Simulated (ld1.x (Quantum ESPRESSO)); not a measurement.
## Pseudopotential generation, with input and output: Tb

Terbium (Tb, Z = 65), core [Kr] 4d10, reference valence 4f8 5s2 5p6 5d1 6s2 6p0, valence charge 19. Level asked for: PAW potential, PBE, scalar-relativistic, made with ld1.x (Quantum ESPRESSO) 7.5.

**Input file**
```
 &input
   title='Tb', zed=65., rel=1, dft='PBE', iswitch=3,
   config='[Xe] 4f8 5d1 6s2 6p0',
   nld=4, rlderiv=2.70, eminld=-6.0, emaxld=5.0, deld=0.02
 /
 &inputp
   pseudotype=3, lpaw=.true., tm=.true., lloc=-2, rcloc=2.00,
   nlcc=.true., new_core_ps=.true., rcore=0.45,
   which_augfun='PSQ', rmatch_augfun_nc=.true.,
   file_pseudopw='Tb.UPF', file_wfcaegen='ae.wfc', file_wfcncgen='nc.wfc', file_beta='beta', file_chi='chi', file_wfcusgen='us.wfc'
 /
8
5S  1  0   2.00   0.00  0.55  0.65  0.0
6S  2  0   2.00   0.00  0.55  0.65  0.0
5P  2  1   6.00   0.00  2.15  2.50  0.0
6P  3  1   0.00   0.00  2.15  2.50  0.0
5D  3  2   1.00   0.00  1.80  2.50  0.0
5D  3  2   0.00   0.45  1.80  2.50  0.0
4F  4  3   8.00   0.00  1.25  1.55  0.0
4F  4  3   0.00  -0.05  1.25  1.55  0.0
 &test
   configts(1)='4f8 5s2 5p6 5d1 6s2 6p0'
 /
```

Command:
```bash
ld1.x < Tb.in > Tb.out
```

**The program's output**
```
     Program LD1 v.7.5
     --------------------------- All-electron run ----------------------------

     Tb
     scalar relativistic calculation

     atomic number is 65.00
     dft =PBE   lsd =0 sic =0 latt =0  beta=0.20 tr2=1.0E-14
     Exchange-correlation= PBE
                           (   1   4   3   4   0   0   0)
     mesh =1263 r(mesh) =  99.54529 a.u. xmin = -7.00 dx = 0.01250
     1 Ry =  13.60569312 eV, c = 137.03599908

     n l     nl                  e(Ry)          e(Ha)          e(eV)
     1 0     1S 1( 2.00)     -3812.2776     -1906.1388    -51868.6793
     2 0     2S 1( 2.00)      -632.3798      -316.1899     -8603.9655
     2 1     2P 1( 6.00)      -561.9317      -280.9659     -7645.4709
     3 0     3S 1( 2.00)      -140.7124       -70.3562     -1914.4895
     3 1     3P 1( 6.00)      -118.9913       -59.4957     -1618.9595
     4 0     4S 1( 2.00)       -28.2963       -14.1482      -384.9911
     4 1     4P 1( 6.00)       -21.1363       -10.5682      -287.5742
     3 2     3D 1(10.00)       -90.7048       -45.3524     -1234.1010
     5 0     5S 1( 2.00)        -3.7685        -1.8843       -51.2737
     5 1     5P 1( 6.00)        -2.0498        -1.0249       -27.8887
     4 2     4D 1(10.00)       -11.3101        -5.6550      -153.8814
     4 3     4F 1( 8.00)        -0.6593        -0.3296        -8.9697
     5 2     5D 1( 1.00)        -0.1781        -0.0891        -2.4233
     6 0     6S 1( 2.00)        -0.3083        -0.1541        -4.1941
     6 1     6P 1( 0.00)        -0.0979        -0.0489        -1.3320

     final scf error:  6.3E-15 reached in  30 iterations

     Etot =  -23417.588581 Ry,  -11708.794291 Ha, -318612.523920 eV

     Ekin =   25206.967748 Ry,   12603.483874 Ha,  342958.267744 eV
     Encl =  -57202.371831 Ry,  -28601.185916 Ha, -778277.917042 eV
     Eh   =    9088.829806 Ry,    4544.414903 Ha,  123659.829193 eV
     Exc  =    -511.014305 Ry,    -255.507153 Ha,   -6952.703815 eV

     normalization and overlap integrals

     s(1S/1S) =  1.000000  <r> =   0.0215  <r2> =    0.0006  r(max) =   0.0136
     s(2S/2S) =  1.000000  <r> =   0.0915  <r2> =    0.0099  r(max) =   0.0772
     s(2P/2P) =  1.000000  <r> =   0.0809  <r2> =    0.0080  r(max) =   0.0632
     s(3S/3S) =  1.000000  <r> =   0.2394  <r2> =    0.0655  r(max) =   0.2205
     s(3P/3P) =  1.000000  <r> =   0.2381  <r2> =    0.0657  r(max) =   0.2150
     s(4S/4S) =  1.000000  <r> =   0.5408  <r2> =    0.3301  r(max) =   0.5031
     s(4P/4P) =  1.000000  <r> =   0.5726  <r2> =    0.3729  r(max) =   0.5289
     s(3D/3D) =  1.000000  <r> =   0.2165  <r2> =    0.0551  r(max) =   0.1761
     s(5S/5S) =  1.000000  <r> =   1.3068  <r2> =    1.9213  r(max) =   1.1772
     s(5P/5P) =  1.000000  <r> =   1.5341  <r2> =    2.6766  r(max) =   1.3339
     s(4D/4D) =  1.000000  <r> =   0.6214  <r2> =    0.4479  r(max) =   0.5491
     s(4F/4F) =  1.000000  <r> =   0.8408  <r2> =    0.9337  r(max) =   0.5491
     s(5D/5D) =  1.000000  <r> =   2.8486  <r2> =   10.1273  r(max) =   1.9408
     s(6S/6S) =  1.000000  <r> =   3.9380  <r2> =   17.6463  r(max) =   3.3222
     s(6P/6P) =  1.000000  <r> =   5.6020  <r2> =   36.3090  r(max) =   4.5408

     ------------------------ End of All-electron run ------------------------

     --------------------- Generating PAW atomic setup --------------------

      Generating local potential from pseudized AE potential:
      Matching radius rcloc =   2.0000
      Enforcing V''(0)=0 (lloc=-2)

      Local pseudo, rcloc= 2.015 Estimated cut-off energy=     7.91 Ry

      Computing core charge for nlcc:

       r > 0.46 : true rho core
      Core charge pseudized with two Bessel functions
      Integrated core pseudo-charge :  21.65
      Wfc-us  5S rcutus= 0.654  Estimated cut-off energy=   192.83 Ry
      Wfc-us  6S rcutus= 0.654  Estimated cut-off energy=   202.30 Ry
      Wfc-us  5P rcutus= 2.523  Estimated cut-off energy=    13.51 Ry
      Wfc-us  6P rcutus= 2.523  Estimated cut-off energy=    25.11 Ry
      Wfc-us  5D rcutus= 2.523  Estimated cut-off energy=    17.79 Ry
      Wfc-us  5D rcutus= 2.523  Estimated cut-off energy=    20.31 Ry
      Wfc-us  4F rcutus= 1.569  Estimated cut-off energy=    65.19 Ry
      Wfc-us  4F rcutus= 1.569  Estimated cut-off energy=    91.11 Ry

     Required augmentation: PSQ   radius:    2.500000

     Q pseudized with Bessel functions
     Expected ecutrho=    1050.9745 due to l1=  0   l2=  3

     Estimated PAW energy = -727.895861 Ryd

     The PAW screened D coefficients
    -6.30795    -1.74061     0.00000     0.00000     0.00000     0.00000
     0.00000     0.00000
    -1.74061    -0.49463     0.00000     0.00000     0.00000     0.00000
     0.00000     0.00000
     0.00000     0.00000    -0.79658     0.16005     0.00000     0.00000
     0.00000     0.00000
     0.00000     0.00000     0.16005    -0.06968     0.00000     0.00000
     0.00000     0.00000
     0.00000     0.00000     0.00000     0.00000    -0.10147    -0.07779
     0.00000     0.00000
     0.00000     0.00000     0.00000     0.00000    -0.07779    -0.05492
     0.00000     0.00000
     0.00000     0.00000     0.00000     0.00000     0.00000     0.00000
    -2.83333    -1.48652
     0.00000     0.00000     0.00000     0.00000     0.00000     0.00000
    -1.48652    -0.85743

     The PAW descreened D coefficients (US)
    -6.85003    -1.89550     0.00000     0.00000     0.00000     0.00000
     0.00000     0.00000
    -1.89550    -0.53916     0.00000     0.00000     0.00000     0.00000
     0.00000     0.00000
     0.00000     0.00000    -0.03763    -0.50994     0.00000     0.00000
     0.00000     0.00000
     0.00000     0.00000    -0.50994    -0.99880     0.00000     0.00000
     0.00000     0.00000
     0.00000     0.00000     0.00000     0.00000    -0.19147    -0.10286
     0.00000     0.00000
     0.00000     0.00000     0.00000     0.00000    -0.10286    -0.05585
     0.00000     0.00000
     0.00000     0.00000     0.00000     0.00000     0.00000     0.00000
     1.08817     0.66972
     0.00000     0.00000     0.00000     0.00000     0.00000     0.00000
     0.66972     0.32829

     ------------------- End of pseudopotential generation -------------------

     --------------------------- All-electron run ----------------------------

     Tb
     scalar relativistic calculation

     atomic number is 65.00
     dft = SLA  PW   PBX  PBC   lsd =0 sic =0 latt =0  beta=0.20 tr2=1.0E-14
     Exchange-correlation=  SLA  PW   PBX  PBC
                           (   1   4   3   4   0   0   0)
     mesh =1263 r(mesh) =  99.54529 a.u. xmin = -7.00 dx = 0.01250
     1 Ry =  13.60569312 eV, c = 137.03599908

     n l     nl                  e(Ry)          e(Ha)          e(eV)
     1 0     1S 1( 2.00)     -3812.2776     -1906.1388    -51868.6793
     2 0     2S 1( 2.00)      -632.3798      -316.1899     -8603.9655
     2 1     2P 1( 6.00)      -561.9317      -280.9659     -7645.4709
     3 0     3S 1( 2.00)      -140.7124       -70.3562     -1914.4895
     3 1     3P 1( 6.00)      -118.9913       -59.4957     -1618.9595
     4 0     4S 1( 2.00)       -28.2963       -14.1482      -384.9911
     4 1     4P 1( 6.00)       -21.1363       -10.5682      -287.5742
     3 2     3D 1(10.00)       -90.7048       -45.3524     -1234.1010
     5 0     5S 1( 2.00)        -3.7685        -1.8843       -51.2737
     5 1     5P 1( 6.00)        -2.0498        -1.0249       -27.8887
     4 2     4D 1(10.00)       -11.3101        -5.6550      -153.8814
     4 3     4F 1( 8.00)        -0.6593        -0.3296        -8.9697
     5 2     5D 1( 1.00)        -0.1781        -0.0891        -2.4233
     6 0     6S 1( 2.00)        -0.3083        -0.1541        -4.1941
     6 1     6P 1( 0.00)        -0.0979        -0.0489        -1.3320

     final scf error:  6.3E-15 reached in  30 iterations

     Etot =  -23417.588581 Ry,  -11708.794291 Ha, -318612.523920 eV

     Ekin =   25206.967748 Ry,   12603.483874 Ha,  342958.267744 eV
     Encl =  -57202.371831 Ry,  -28601.185916 Ha, -778277.917042 eV
     Eh   =    9088.829806 Ry,    4544.414903 Ha,  123659.829193 eV
     Exc  =    -511.014305 Ry,    -255.507153 Ha,   -6952.703815 eV

     normalization and overlap integrals

     s(1S/1S) =  1.000000  <r> =   0.0215  <r2> =    0.0006  r(max) =   0.0136
     s(2S/2S) =  1.000000  <r> =   0.0915  <r2> =    0.0099  r(max) =   0.0772
     s(2P/2P) =  1.000000  <r> =   0.0809  <r2> =    0.0080  r(max) =   0.0632
     s(3S/3S) =  1.000000  <r> =   0.2394  <r2> =    0.0655  r(max) =   0.2205
     s(3P/3P) =  1.000000  <r> =   0.2381  <r2> =    0.0657  r(max) =   0.2150
     s(4S/4S) =  1.000000  <r> =   0.5408  <r2> =    0.3301  r(max) =   0.5031
     s(4P/4P) =  1.000000  <r> =   0.5726  <r2> =    0.3729  r(max) =   0.5289
     s(3D/3D) =  1.000000  <r> =   0.2165  <r2> =    0.0551  r(max) =   0.1761
     s(5S/5S) =  1.000000  <r> =   1.3068  <r2> =    1.9213  r(max) =   1.1772
     s(5P/5P) =  1.000000  <r> =   1.5341  <r2> =    2.6766  r(max) =   1.3339
     s(4D/4D) =  1.000000  <r> =   0.6214  <r2> =    0.4479  r(max) =   0.5491
     s(4F/4F) =  1.000000  <r> =   0.8408  <r2> =    0.9337  r(max) =   0.5491
     s(5D/5D) =  1.000000  <r> =   2.8486  <r2> =   10.1273  r(max) =   1.9408
     s(6S/6S) =  1.000000  <r> =   3.9380  <r2> =   17.6463  r(max) =   3.3222
     s(6P/6P) =  1.000000  <r> =   5.6020  <r2> =   36.3090  r(max) =   4.5408

     ------------------------ End of All-electron run ------------------------

     Computing logarithmic derivative in   2.70305

       Warning: n=1, l=0 expected 0 nodes, found 1
       Setting wfc to zero for this iteration
       (This warning will only be printed once per wavefunction)

       Zero norm: self consistency problem; state:  2 (l=  0, j=0.0)

       Warning: n=2, l=0 expected 1 nodes, found 2
       Setting wfc to zero for this iteration
       (This warning will only be printed once per wavefunction)

       Zero norm: self consistency problem; state:  5 (l=  0, j=0.0)

       Warning: n=4, l=3 expected 0 nodes, found 1
       Setting wfc to zero for this iteration
       (This warning will only be printed once per wavefunction)

       Zero norm: self consistency problem; state:  1 (l=  3, j=0.0)
       Zero norm: self consistency problem; state:  2 (l=  0, j=0.0)

       Warning: n=2, l=1 expected 0 nodes, found 1
       Setting wfc to zero for this iteration
       (This warning will only be printed once per wavefunction)

       Zero norm: self consistency problem; state:  3 (l=  1, j=0.0)

       Warning: n=3, l=2 expected 0 nodes, found 1
       Setting wfc to zero for this iteration
       (This warning will only be printed once per wavefunction)

       Zero norm: self consistency problem; state:  5 (l=  0, j=0.0)

 %%%%%%%%%%%%%%%%%%%%%%%%%%%%%%%%%%%%%%%%%%%%%%%%%%%%%%%%%%%%%%%%%%%%%%%%%%%%%%
     Error in routine new_paw_hamiltonian (1):
     negative rho
 %%%%%%%%%%%%%%%%%%%%%%%%%%%%%%%%%%%%%%%%%%%%%%%%%%%%%%%%%%%%%%%%%%%%%%%%%%%%%%

     stopping ...
```

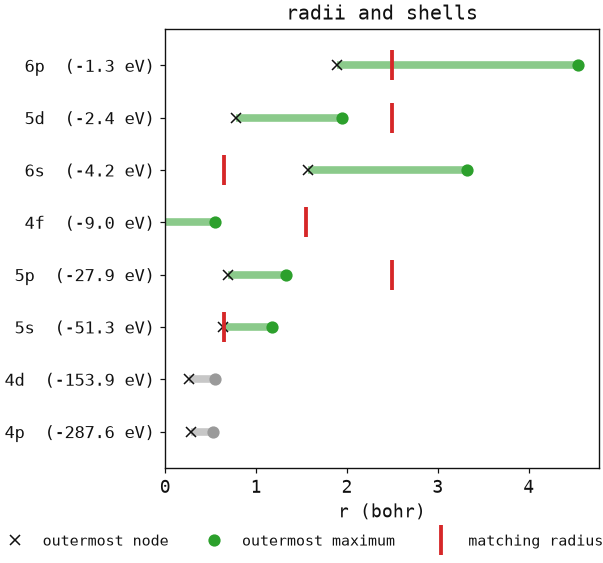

*Outer shells of the all-electron reference atom: each bar runs from the outermost node (or the nucleus) to the outermost maximum of u(r); the tick is the radius chosen for the pseudo-wave. Shells without a tick have no pseudo-wave of their own. Levels, nodes and maxima are from ld1.x, scalar-relativistic.*

- Radii against the shells: 5s: 0.65 bohr, between node and maximum; 5p: 2.50 bohr, outside the maximum; 4f: 1.55 bohr, outside the maximum; 6s: 0.65 bohr, inside the outermost node; 5d: 2.50 bohr, outside the maximum; 6p: 2.50 bohr, between node and maximum.

**What the run reported**

| quantity | value |
| --- | --- |
| outcome | ended with an error |
| hardware | 1 CPU thread, shared host |
| wall time | 0.72 s |

**What went wrong**

The generator stopped with the message “new_paw_hamiltonian: negative rho”. In words: the spherical valence density built from the smooth waves and the augmentation charge turned negative at some radius.
